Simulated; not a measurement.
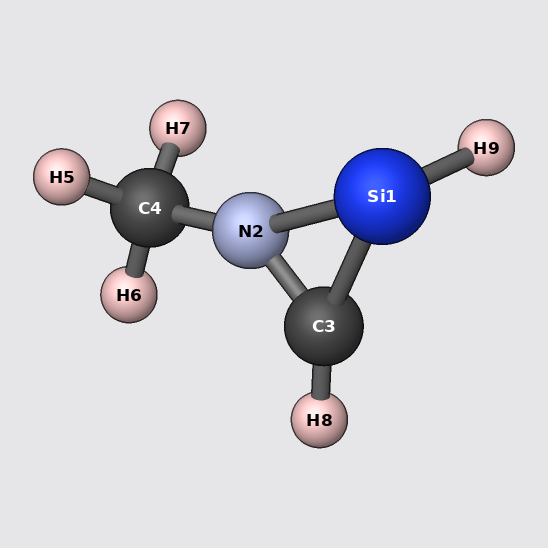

The questions are on Mulliken charges. The computed structure is the end point of a PBE-D4/def2-SVP optimisation. No frequency run is at hand to confirm it as a minimum. Method: RKS PBE-D4/def2-SVP.

List the Mulliken charges.

| atom | value (e) |
| --- | --- |
| Si1 | 0.13 |
| N2 | −0.24 |
| C3 | −0.04 |
| C4 | 0.07 |
| H5 | 0.06 |
| H6 | 0.04 |
| H7 | 0.06 |
| H8 | 0.04 |
| H9 | −0.12 |

Mulliken values depend strongly on the basis set and can even reverse the polarity of a bond.

Run time: the run behind this (9 atoms in its input) took 92 s of wall time on 2 threads of Intel Xeon at 2.5 GHz. The host was shared, so the time is rough. The program was a development build.
